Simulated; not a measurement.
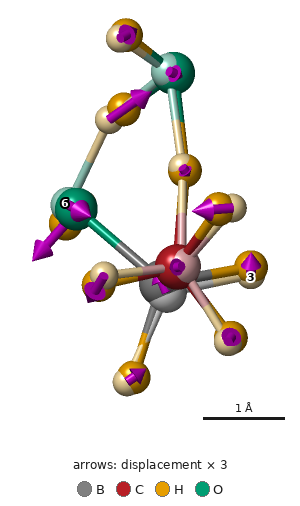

A relaxation of CH9BO2 (coarse preliminary run). The starting structure is drawn faded, the final one solid; purple arrows show the displacements, 3 times their true length. The two geometries are superimposed by the best rigid fit.

The picture is a ball-and-stick view, seen from a free direction.

The reaction that was planned forms B1–O6, H5–O8, C2–H7 and breaks B1–C2, H5–O6, H7–O8 (atoms numbered from 1 in input order).

All numbers below come from an electronic-structure code, RKS PBE0-D4/def2-SVP, partitioned rational-function steps on a Bofill-updated Hessian.

> Which element moves most?

Hydrogen: up to 0.34 Å, against 0.16 Å for oxygen.

> What happened in the run?

The largest move after the best rigid fit is that of an H atom, 0.34 Å. Largest moves by element: H 0.34 Å, O 0.16 Å, B 0.13 Å, C 0.08 Å. Near-neighbour distances that change, for instance: B–O 1.749 → 1.502 Å, H–O 1.277 → 1.045 Å, H–O 1.274 → 1.443 Å, B–C 1.854 → 1.782 Å. Bond angles that change, for instance: H–C–H 140.9° → 133.2°, H–B–H 120.1° → 113.9°, H–C–H 109.5° → 115.7°.

Time and hardware: the run behind this (13 atoms in its input) took 12 s (wall time) on 4 threads (processor not recorded). The program was a development build.
